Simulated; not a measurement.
# How the conductance of Fe/GaP/Pt changes with thickness, part 7 of 7

Aim: the conductance of Fe/GaP/Pt junctions as the barrier thickens. The lower electrode is Fe bcc(001) sqrt2 x sqrt2, the upper one Pt fcc(001) sqrt2 x sqrt2; the barrier is GaP zinc blende(001) (Ga and Ga faces). In the first transport cell, after relaxation, the nearest pair of electrode and barrier is Fe–Ga at 2.50 Å, at a slant, at the lower face and Pt–Ga at 2.49 Å, at a slant, at the upper one. All share a net of side 4.002 Å, which strains the lower electrode by +0.0 %, the upper one by +0.8 % and the barrier by +2.7 %, against typed lattice constants near PBE's. The first steps treat the bulk electrodes alone.

PBE DFT, plane waves, PAW files (the session's first sound run).

So far. Step 9 (Conductance on a fine mesh, atomic planes in the …): G = 4.9e12 S/m² (1/G = 0.204 Ω µm²), 0.40 times the step before of this kind. The largest error estimate is 20 %, from the mesh across the current. In the worse lead the potential repeats within 5.9 meV, which the program lets pass, though it still puts 7 % of error on the junction's conductance through them. Step 11 (Decay with thickness): From the end points alone, β = ln(8.18e+13 / 4.91e+12) / 8.05 Å = 2.81 / 8.05 Å = 0.35 Å⁻¹.

## 12. The same cell, other settings

This step: PBE DFT, plane waves, PAW files; ballistic transmission by layer matching between semi-infinite leads; changed: scf.occupations.width = null, scf.occupations.method = "tetrahedron_uncorrected".

System of this step: Fe/GaP/Pt. The cell holds 55 atoms: 26 Fe, 4 Ga, 3 P and 22 Pt. Cell: a = 4.002 Å, b = 4.002 Å, c = 62.972 Å, α = 90.0°, β = 90.0°, γ = 90.0°. Regions: left electrode, 26 atoms (26 Fe); barrier, 7 atoms (4 Ga and 3 P); right electrode, 22 atoms (22 Pt). Vacuum lies along c.

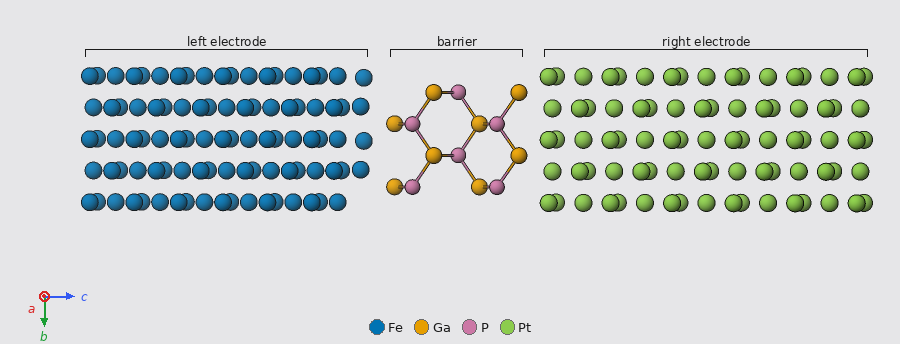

The cell of this step (iron blue, gallium orange, phosphorus pink, platinum green). 1×2×1 cells are drawn. Some periodic images of atoms are drawn too.

This run repeats an earlier one, its twin (the spectrum run, 7 atomic planes between the electrodes), with two settings changed (scf.occupations.method, scf.occupations.width; files written aside). It is meant to test how much rests on the smearing. Where the input is shown as a difference, that is against the step before, not the twin.

The input, input.yaml:

```yaml
crystal:
  lattice:
    - [4.002, 0.0, 0.0]
    - [0.0, 4.002, 0.0]
    - [0.0, 0.0, 62.9720446575]
  atoms:
    - { symbol: Fe, position: [0.0072365, 0.99317917, 0.111160437], spin: 2.4 }
    - { symbol: Fe, position: [0.5072365, 0.49317917, 0.111160437], spin: 2.4 }
    - { symbol: Fe, position: [0.5072365, 0.99317917, 0.1336716832], spin: 2.4 }
    - { symbol: Fe, position: [0.0072365, 0.49317917, 0.1336716832], spin: 2.4 }
    - { symbol: Fe, position: [0.0072365, 0.99317917, 0.1561829294], spin: 2.4 }
    - { symbol: Fe, position: [0.5072365, 0.49317917, 0.1561829294], spin: 2.4 }
    - { symbol: Fe, position: [0.5072365, 0.99317917, 0.1786941757], spin: 2.4 }
    - { symbol: Fe, position: [0.0072365, 0.49317917, 0.1786941757], spin: 2.4 }
    - { symbol: Fe, position: [0.0072365, 0.99317917, 0.2012054219], spin: 2.4 }
    - { symbol: Fe, position: [0.5072365, 0.49317917, 0.2012054219], spin: 2.4 }
    - { symbol: Fe, position: [0.5072365, 0.99317917, 0.2237166681], spin: 2.4 }
    - { symbol: Fe, position: [0.0072365, 0.49317917, 0.2237166681], spin: 2.4 }
    - { symbol: Fe, position: [0.0072365, 0.99317917, 0.2462279144], spin: 2.4 }
    - { symbol: Fe, position: [0.5072365, 0.49317917, 0.2462279144], spin: 2.4 }
    - { symbol: Fe, position: [0.5072365, 0.99317917, 0.2687391606], spin: 2.4 }
    - { symbol: Fe, position: [0.0072365, 0.49317917, 0.2687391606], spin: 2.4 }
    - { symbol: Fe, position: [0.0072365, 0.99317917, 0.2912504068], spin: 2.4 }
    - { symbol: Fe, position: [0.5072365, 0.49317917, 0.2912504068], spin: 2.4 }
    - { symbol: Fe, position: [0.5072365, 0.99317917, 0.3137616531], spin: 2.4 }
    - { symbol: Fe, position: [0.0072365, 0.49317917, 0.3137616531], spin: 2.4 }
    - { symbol: Fe, position: [0.0072365, 0.99317917, 0.3362728993], spin: 2.4 }
    - { symbol: Fe, position: [0.5072365, 0.49317917, 0.3362728993], spin: 2.4 }
    - { symbol: Fe, position: [0.5072365, 0.99317917, 0.3587841456], spin: 2.4 }
    - { symbol: Fe, position: [0.0072365, 0.49317917, 0.3587841456], spin: 2.4 }
    - { symbol: Fe, position: [0.03056286, 0.0238743, 0.3818464784], spin: 2.4 }
    - { symbol: Fe, position: [0.46943714, 0.4761257, 0.3818464784], spin: 2.4 }
    - { symbol: Ga, position: [0.25, 0.75, 0.4147024023] }
    - { symbol: P, position: [0.75, 0.75, 0.436476077] }
    - { symbol: Ga, position: [0.75, 0.25, 0.4580777986] }
    - { symbol: P, position: [0.25, 0.25, 0.4793005473] }
    - { symbol: Ga, position: [0.25, 0.75, 0.5006836879] }
    - { symbol: P, position: [0.75, 0.75, 0.5221891686] }
    - { symbol: Ga, position: [0.75, 0.25, 0.5444153519] }
    - { symbol: Pt, position: [0.00823455, 0.99800351, 0.5765533441] }
    - { symbol: Pt, position: [0.49176545, 0.50199649, 0.5765533441] }
    - { symbol: Pt, position: [0.5, 0.0, 0.6079946124] }
    - { symbol: Pt, position: [0.0, 0.5, 0.6079946124] }
    - { symbol: Pt, position: [0.0, 0.0, 0.639199607] }
    - { symbol: Pt, position: [0.5, 0.5, 0.639199607] }
    - { symbol: Pt, position: [0.5, 0.0, 0.6704046015] }
    - { symbol: Pt, position: [0.0, 0.5, 0.6704046015] }
    - { symbol: Pt, position: [0.0, 0.0, 0.701609596] }
    - { symbol: Pt, position: [0.5, 0.5, 0.701609596] }
    - { symbol: Pt, position: [0.5, 0.0, 0.7328145905] }
    - { symbol: Pt, position: [0.0, 0.5, 0.7328145905] }
    - { symbol: Pt, position: [0.0, 0.0, 0.764019585] }
    - { symbol: Pt, position: [0.5, 0.5, 0.764019585] }
    - { symbol: Pt, position: [0.5, 0.0, 0.7952245795] }
    - { symbol: Pt, position: [0.0, 0.5, 0.7952245795] }
    - { symbol: Pt, position: [0.0, 0.0, 0.826429574] }
    - { symbol: Pt, position: [0.5, 0.5, 0.826429574] }
    - { symbol: Pt, position: [0.5, 0.0, 0.8576345685] }
    - { symbol: Pt, position: [0.0, 0.5, 0.8576345685] }
    - { symbol: Pt, position: [0.0, 0.0, 0.888839563] }
    - { symbol: Pt, position: [0.5, 0.5, 0.888839563] }
magnetization:
  spin_polarized: true
kpoints:
  mp_grid: { grid: [8, 8, 1] }
scf:
  occupations: { method: tetrahedron_uncorrected }
  max_iter: 150
hamiltonian:
  xc: pbe
output:
  transmission:
    kmesh: [8, 8]
    e_range: [-3, 3]
    de: 0.1
    leads: [[10, 12], [43, 45]]
  dos: { projected: true, e_range: [-6, 5], de: 0.05 }
  write_potential: true
  write_density: true
  volumetric_format: npy
```

Run with:

```sh
dft run input.yaml --threads 8 --pin off --max-ram 40960MiB --backend cuda --events-out ev --progress --plain --runs-dir out --max-vram 78GiB
```

Numbers of over 12 decimals in the logs are rounded to 6 here.

What it wrote:

```text
band count auto-derived: 568 (N_el = 879.0; filled up to band 440; 565 by the electrons, moments and atoms)
Engine: dft, aarch64-unknown-linux-gnu
Pseudopotentials: kind: paw
Pseudopotential: Fe, paw, valence charge 16, recommended cutoff 420 eV (normal), Fe.paw
Pseudopotential: Ga, paw, valence charge 13, recommended cutoff 420 eV (normal), Ga.paw
Pseudopotential: P, paw, valence charge 5, recommended cutoff 420 eV (normal), P.paw
Pseudopotential: Pt, paw, valence charge 18, recommended cutoff 420 eV (normal), Pt.paw
Functional definition: PBE
  parameter kappa = 0.804
  parameter beta = 0.066725
  exchange = pbe_x(kappa = kappa, mu = beta*pi^2/3)
  correlation = pbe_c(beta = beta)
device memory: the entry about to start is reckoned to put 50.4 GiB on a device that reports 112.0 GiB free (of which the cap on the GPU budget leaves the run 78.0 GiB)
GPU FFT provider: cuFFT
GPU libraries: cuBLAS 13.8.1, cuFFT 12.4.0, cuSOLVER 12.3.2
GPU matrix products: emulated (plane waves: as basis.precision tells), large ones in fixed point in workspaces of 1.00 GiB
Crystal: 55 atoms, lattice volume = 1008.561 Å³
Basis set: ecut = 420 eV, 19731 PW (Γ)
Bands: 568, of which v1, the nominal top of the filled ones, is band 440 counted from 1 (439 counted from 0)
Symmetry: 1 space group operations
Space group: P1 (ITA 1), of the structure as read, at distance tolerance 1.0e-4 Å
Magnetic group: BNS 1.1 (UNI 1), of the structure as read, at distance tolerance 1.0e-4 Å
k-points: 34 of 64 (time reversal used)
Non-local potential: Fe, projectors of the file, l = 0: 3, l = 1: 2, l = 2: 3, l = 3: 1
Non-local potential: Ga, projectors of the file, l = 0: 2, l = 1: 2, l = 2: 3, l = 3: 1
Non-local potential: P, projectors of the file, l = 0: 2, l = 1: 2, l = 2: 2
Non-local potential: Pt, projectors of the file, l = 0: 3, l = 1: 2, l = 2: 2, l = 3: 1
PAW form: soft (Blöchl's): semilocal exchange-correlation on the pseudo side does not see the compensation charge
PAW one-centre angular grid: Fe, 590 points (default); XC on 64 Gauss nodes
PAW one-centre angular grid: Ga, 590 points (default); XC on 64 Gauss nodes
PAW one-centre angular grid: P, 110 points (default); XC on 64 Gauss nodes
PAW one-centre angular grid: Pt, 590 points (default); XC on 64 Gauss nodes
Initial density: superposition of atomic densities (neutral atoms: chi_scale 0, normalization atom)
Starting moments: Σ|m| = 62.4 μB on 26 of 55 sites
Initial wavefunctions: pseudopotential atomic-orbital guess
GPU buffer pool allocated for 314928 grid points (all kernels)
GPU transforms: local potential and band sums: pruned to the plane-wave sphere, on 27×27×432
Functional: x = pbe(κ = 0.804, μ = 0.219515), c = pbe(β = 0.066725)
SCF iter   1: F=—  HF=-409572.753262 eV  |F-HF|=—  |Δ(HF+E_count)|=         —  Δρ=3.00e-1 (↑1.27e-1 ↓3.00e-1)  dr2=2.76e5  dr2_m=1.20e2  M=10.633 μB ∫|m|=13.074 μB  β_m=0.30  ethr=3.10e-3  ⟨swp⟩=7.2  Hψ=156224  notcnv=0  defer=1462
preconditioner: auto → none  [metal: no gap  n_scr=340 (ndim 8)  ℏωp=26.0 eV  f_vac=0.193  sad-step TF]
SCF iter   2: F=—  HF=-409540.922296 eV  |F-HF|=—  |Δ(HF+E_count)|=    3.18e1  Δρ=2.32e-1 (↑2.32e-1 ↓1.50e-1)  dr2=3.77e4  dr2_m=1.94e1  M=29.216 μB ∫|m|=29.429 μB  β_m=0.30  ethr=3.10e-3  ⟨swp⟩=6.0  Hψ=96656  notcnv=0  defer=6393
SCF iter   3: F=—  HF=-480549.164729 eV  |F-HF|=—  |Δ(HF+E_count)|=    7.10e4  Δρ=1.29e0 (↑1.29e0 ↓1.11e0)  dr2=1.25e7  dr2_m=9.64e1  M=-0.014 μB ∫|m|=0.109 μB  β_m=0.30  ethr=3.10e-3  ⟨swp⟩=45.6  Hψ=1660912  notcnv=347  defer=8393
SCF iter   4: F=—  HF=-448486.143539 eV  |F-HF|=—  |Δ(HF+E_count)|=    3.21e4  Δρ=1.09e0 (↑1.09e0 ↓9.91e-1)  dr2=9.35e6  dr2_m=4.44e1  M=0.915 μB ∫|m|=1.481 μB  β_m=0.30  ethr=3.10e-3  ⟨swp⟩=46.0  Hψ=1879899  notcnv=208  defer=8586
SCF iter   5: F=—  HF=-424100.396580 eV  |F-HF|=—  |Δ(HF+E_count)|=    2.44e4  Δρ=6.77e-1 (↑6.77e-1 ↓6.50e-1)  dr2=4.32e6  dr2_m=2.19e1  M=1.874 μB ∫|m|=2.119 μB  β_m=0.30  ethr=3.10e-3  ⟨swp⟩=41.0  Hψ=1429007  notcnv=0  defer=8117
SCF iter   6: F=—  HF=-411681.039898 eV  |F-HF|=—  |Δ(HF+E_count)|=    1.24e4  Δρ=3.36e-1 (↑3.36e-1 ↓3.32e-1)  dr2=3.05e5  dr2_m=9.70e0  M=0.504 μB ∫|m|=1.221 μB  β_m=0.30  ethr=3.10e-3  ⟨swp⟩=41.6  Hψ=1570907  notcnv=0  defer=7721
SCF iter   7: F=—  HF=-415764.473249 eV  |F-HF|=—  |Δ(HF+E_count)|=    4.08e3  Δρ=4.57e-1 (↑4.57e-1 ↓4.52e-1)  dr2=6.74e5  dr2_m=5.22e0  M=0.329 μB ∫|m|=0.476 μB  β_m=0.30  ethr=3.10e-3  ⟨swp⟩=34.8  Hψ=1119203  notcnv=0  defer=7699
SCF iter   8: F=—  HF=-426728.944214 eV  |F-HF|=—  |Δ(HF+E_count)|=    1.10e4  Δρ=7.36e-1 (↑7.36e-1 ↓7.26e-1)  dr2=1.84e6  dr2_m=2.29e0  M=0.736 μB ∫|m|=0.890 μB  β_m=0.30  ethr=3.10e-3  ⟨swp⟩=46.0  Hψ=1581012  notcnv=1973  defer=8482
SCF iter   9: F=—  HF=-413192.691006 eV  |F-HF|=—  |Δ(HF+E_count)|=    1.35e4  Δρ=4.88e-1 (↑4.86e-1 ↓4.88e-1)  dr2=2.30e5  dr2_m=1.04e0  M=0.450 μB ∫|m|=0.584 μB  β_m=0.30  ethr=3.10e-3  ⟨swp⟩=41.5  Hψ=1611172  notcnv=0  defer=7673
Mixer restart at iter 9: flushing history
spin-set hold released at iteration 9 (site moments contracting): the magnetisation degrees of freedom join the quasi-Newton model from the next iteration; the mixer history was flushed
Error: SIGINT received: cancelled by the caller after 9 completed SCF iterations
```

Wall time 3.3 min (1 × NVIDIA GB200 with 8 threads of Arm Neoverse V2, shared host); peak memory 1.8 GiB.

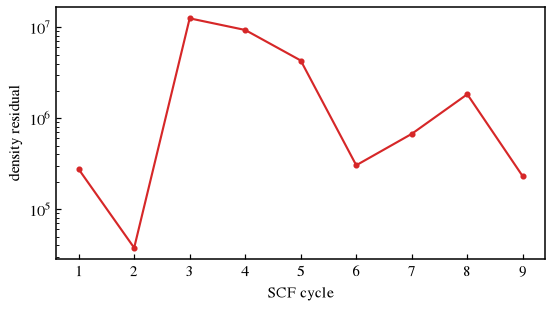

Residual by cycle in this run.

The run was cut off at its time limit.

After 9 cycles the residual stands at 2.3e5.

The program's message: “Error: SIGINT received: cancelled by the caller after 9 completed SCF iterations”

## 13. Results

```yaml
1_g_at_9p58_a_gap: 0.0122 Ω um²
1_g_at_17p6_a_gap: 0.204 Ω um²
decay_constant_beta: 0.35 Å⁻¹
```

**Reading.** A fit of ln G against d gives β = 0.35 Å⁻¹, and step by step the slopes are 0.37, 0.34 and 0.34 Å⁻¹. They agree within a fifth, so G falls as one exponential, by a factor of ten every 6.6 Å. At the Fermi level the layers of the barrier in the wide-window run (7 planes) hold from 0.058 to 0.31 states an eV and atom: none is empty there, through tails of the electrodes' states or through bands of its own. A semilocal functional narrows gaps, which tends to make the decay too slow. The program's largest error estimate on these conductances is 51 %, from the leads' potential steps, in the run that gave 8.2e13 S/m². In 1 of these 4 runs a lead's potential steps by more than 25 meV, which the program flags as too much. No spin-orbit coupling, phonons, disorder or image charges enter; the interfaces are ordered, one cell wide and lattice-matched by strain. Semilocal gaps are too small, which can bring a band edge of the barrier nearer to the Fermi level than it is.

[Logs are printed without paths, hosts, clocks, repeated set-up lines and the standing remarks that a program may print on its own settings, such as how far it seeks lower states.]

[Hosts, paths, dates, database ids (printed as entryN), source tags and the programs' standing remarks are cut or masked in the printed files.]
